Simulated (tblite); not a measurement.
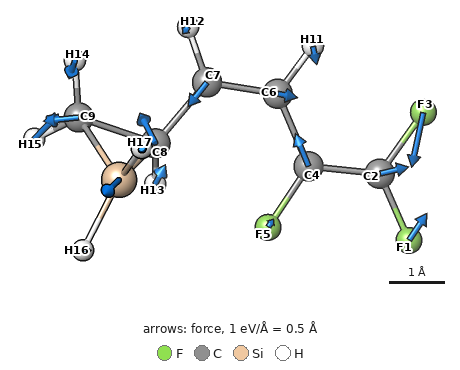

Starting geometry of C$_{6}$H$_{7}$F$_{3}$Si with the computed forces as blue arrows. A ball-and-stick model, seen at a tilt.

All numbers below come from GFN2-xTB geometry optimisation, gas phase in tblite 0.8.0. 

What follows when this structure is relaxed?

It isn't relaxed: the largest force vector, on an F atom, is 2.12 eV/Å. The final displacements have little in common with the starting forces (cosine between the two patterns 0.18). After 91 geometry steps the energy has fallen by 0.708 eV. The largest move after the best rigid fit is that of an H atom, 0.63 Å. By element the largest moves are H 0.63 Å, F 0.61 Å, Si 0.46 Å, C 0.32 Å. Among the contacts that change: C–Si 1.861 → 1.936 Å, C–F 1.389 → 1.334 Å, C–H 1.133 → 1.081 Å, C–C 1.472 → 1.438 Å. Bond angles that change, for instance: F–C–F 120.9° → 110.7°, C–C–C 111.3° → 119.2°, C–C–C 121.1° → 128.4°. Among other motions, torsion angles change about C–C by about 25°.

Run time: the GFN2-xTB geometry optimisation behind this (17 atoms in its input) took 1.2 s of wall time on one thread of Arm Neoverse N1, with a peak memory of 0.18 GiB. The host was shared with other jobs.
